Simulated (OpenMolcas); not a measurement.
# MgO (magnesium oxide): a chain of runs

Wanted: a single-point energy (singlet MgO, HF/6-31G*), then a single-point energy (singlet MgO, CASSCF(4,4)/6-31G*), then a single-point energy (singlet MgO, CASPT2(4,4)/6-31G*), then the energy (triplet MgO, CASPT2(4,4)/6-31G*) of MgO. 

Program for the calculation: OpenMolcas 26.06.

### 1 The molecule

MgO: 2 atoms, total charge 0, spin state singlet. As SMILES, `[O]=[Mg]`. The shape comes from GFN2-xTB, which is rough for such elements, and wasn't checked as a minimum.

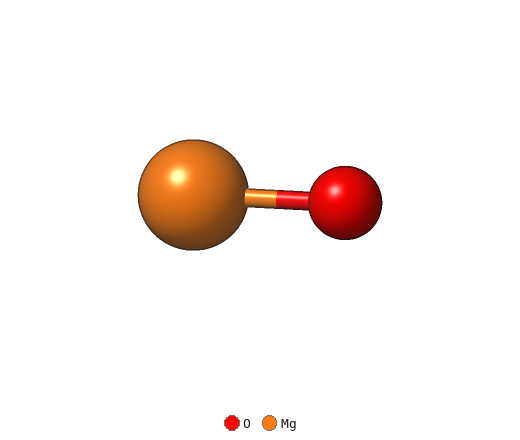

Viewed from a chosen angle; oxygen red, magnesium orange.

### 2 The energy at HF/6-31G(d) (Cartesian functions) (run 1)

The input, input.xyz:

```xyz
2

O      0.000000     0.000000     0.000000
Mg     0.000000     0.000000     1.641970
```

The input, step1.inp:

```
* MgO Hartree-Fock

&GATEWAY
 Coord = input.xyz
 Basis = 6-31G*
 Group = NoSym

&SEWARD

&SCF
 PrOrbitals = 0
```

Run with:

```console
$ export MOLCAS_MEM=1860
$ pymolcas step1.inp > step1.log
```

What it wrote (excerpt; [...] marks lines left out):

```text
--- Start Module: gateway ---
[...]
--- Stop Module: gateway /rc=_RC_ALL_IS_WELL_ ---
--- Start Module: seward ---
[...]
      Basis functions           34
--- Stop Module: seward /rc=_RC_ALL_IS_WELL_ ---
--- Start Module: scf ---
[...]
       Convergence after  14 Iterations
[...]
::    Total SCF energy                               -274.3193469877
[...]
      Total spin, S                                     0.0000000000
[...]
      Total electronic charge=   20.000000
      Total            charge=   -0.000000
[...]
      Dipole Moment (debye):
      Origin of the operator (angstrom)=    0.0000    0.0000    0.9851
                   X=  7.2127E-16               Y= -1.1775E-15               Z=  8.2526E+00           Total=  8.2526E+00
      Quadrupole Moment (debye*angstrom):
[...]
--- Stop Module: scf /rc=_RC_ALL_IS_WELL_ ---
[...]
```

It took 1.8 s on 1 thread of Intel Xeon Platinum 8559C (Emerald Rapids), shared host; peak memory 0.37 GiB.

### 3 The energy at CASSCF(4,4)/6-31G(d) (Cartesian functions) (run 2)

input.xyz is that of step 2.

The input, step2.input:

```
&GATEWAY
  Coord
  input.xyz
  Basis
  6-31G*
  Group
  NoSym

&SEWARD

&RASSCF
  FileOrb
  $CurrDir/step1.ScfOrb
  Spin
  1
  Nactel
  4 0 0
  Inactive
  8
  Ras2
  4
  OrbListing
  Nothing
  OrbAppear
  Compact
```

Run with:

```console
$ export MOLCAS_MEM=1860
$ pymolcas step2.input > step2.log
```

What it wrote (excerpt; [...] marks lines left out):

```text
--- Start Module: gateway ---
[...]
--- Stop Module: gateway /rc=_RC_ALL_IS_WELL_ ---
--- Start Module: seward ---
[...]
      Basis functions           34
--- Stop Module: seward /rc=_RC_ALL_IS_WELL_ ---
--- Start Module: rasscf ---
[...]
      Number of active orbitals                  4
[...]
      Spin quantum number                      0.0
[...]
      Active orbitals                            4
[...]
      Number of CSFs                            20
[...]
      Number of root(s) required                 1
[...]
      Convergence after 16 iterations
[...]
      printout of CI-coefficients larger than  0.05 for root  1
      energy=    -274.419026
      conf/sym  1111     Coeff  Weight
             1  2200  -0.89560 0.80211
             6  2020   0.42435 0.18008
            10  udud  -0.07713 0.00595
            14  0202   0.07939 0.00630
      Natural orbitals and occupation numbers for root  1
      sym 1:   1.973262   1.625992   0.374487   0.026259
      ************************************************************************************************************************
      *                                                    Final results                                                     *
[...]
::    RASSCF root number  1 Total energy:   -274.41902589
[...]
      Total electronic charge=   20.000000
      Total            charge=   -0.000000
[...]
      Dipole Moment (debye):
      Origin of the operator (angstrom)=    0.0000    0.0000    0.9851
                   X= -5.1900E-08               Y= -1.1945E-08               Z=  3.6956E+00           Total=  3.6956E+00
      Quadrupole Moment (debye*angstrom):
[...]
--- Stop Module: rasscf /rc=_RC_ALL_IS_WELL_ ---
[...]
```

Run time: 2.2 s. Hardware: 1 thread of Intel Xeon Platinum 8559C (Emerald Rapids), shared host; peak memory 0.37 GiB.

Run 3 isn't shown in full; the table further down has it.

### 4 The triplet: a single-point energy at CASPT2(4,4)/6-31G(d) (Cartesian functions, ipea shift 0.25 Eh, pt2 variant SS) (run 4)

The input, step4.input:

```
&GATEWAY
  Coord
  2
  angstrom
  O        0.000000       0.000000       0.000000
  Mg       0.000000       0.000000       1.641970
  Basis
  6-31G*
  Group
  NoSym

&SEWARD

&RASSCF
  FileOrb
  $CurrDir/step2.RasOrb
  Spin
  3
  Nactel
  4 0 0
  Inactive
  8
  Ras2
  4
  OrbListing
  Nothing
  OrbAppear
  Compact

&CASPT2
  Imaginary
  0.2
```

Run with:

```console
$ export MOLCAS_MEM=1860
$ pymolcas step4.input > step4.log
```

What it wrote (excerpt; [...] marks lines left out):

```text
--- Start Module: gateway ---
[...]
--- Stop Module: gateway /rc=_RC_ALL_IS_WELL_ ---
[...]
      Basis functions           34
[...]
--- Start Module: rasscf ---
[...]
      Number of active orbitals                  4
[...]
      Spin quantum number                      1.0
[...]
      Active orbitals                            4
[...]
      Number of CSFs                            15
[...]
      Number of root(s) required                 1
[...]
      Convergence after 70 iterations
[...]
      printout of CI-coefficients larger than  0.05 for root  1
      energy=    -274.410256
      conf/sym  1111     Coeff  Weight
             3  u2u0   0.99759 0.99518
            13  u0u2   0.06588 0.00434
      Natural orbitals and occupation numbers for root  1
      sym 1:   1.000000   1.990678   1.000091   0.009231
      ************************************************************************************************************************
      *                                                    Final results                                                     *
[...]
::    RASSCF root number  1 Total energy:   -274.41025565
[...]
      Total electronic charge=   20.000000
      Total            charge=   -0.000000
[...]
      Dipole Moment (debye):
      Origin of the operator (angstrom)=    0.0000    0.0000    0.9851
                   X=  3.6597E-06               Y=  2.0154E-04               Z=  2.4259E+00           Total=  2.4259E+00
      Quadrupole Moment (debye*angstrom):
[...]
--- Stop Module: rasscf /rc=_RC_ALL_IS_WELL_ ---
[...]
--- Start Module: caspt2 ---
[...]
      E2 (Variational):          -0.1454624401
      Total energy:            -274.5557180883
[...]
      Reference weight:           0.96033
[...]
::    CASPT2 Root  1     Total energy:   -274.55571809
[...]
--- Stop Module: caspt2 /rc=_RC_ALL_IS_WELL_ ---
[...]
```

Wall time 3.6 s (1 thread of Intel Xeon Platinum 8559C (Emerald Rapids), shared host); peak memory 0.37 GiB.

### 5 All runs side by side

```
run                                                                         level      active rule  inactive  number of roots  partner  energy (Eh)  dipole moment (D) of the reference  wall time
  1                                               HF/6-31G* (Cartesian functions)                –         –                –     base  -274.319347                                8.25      1.8 s
  2                                      CASSCF(4,4)/6-31G* (Cartesian functions)  frontier window         8                1     base  -274.419026                                3.70      2.2 s
  3  CASPT2(4,4)/6-31G* (Cartesian functions, ipea shift 0.25 Eh, pt2 variant SS)  frontier window         8                1     base  -274.572127                                3.70      1.9 s
  4  CASPT2(4,4)/6-31G* (Cartesian functions, ipea shift 0.25 Eh, pt2 variant SS)  frontier window         8                1  triplet  -274.555718                                2.43      3.6 s
```

### 6 Summary of results

| quantity | value |
| --- | --- |
| triplet: total energy | -274.55572 Eh |
| triplet: dipole moment (CASSCF density) | 2.43 D |
| vertical energy of the triplet above the singlet | 0.447 eV |

**Reading.** At this shape the triplet lies 0.45 eV (10.3 kcal/mol) above the singlet. Below the HF energy at the same shape and in the same basis (6-31G*): CASSCF(4,4) -99.7 mEh; CASPT2(4,4) -252.8 mEh. Active-space methods hold only the correlation inside their space unless a perturbation or CI step follows. All runs together took 9.5 s, the longest 3.6 s.
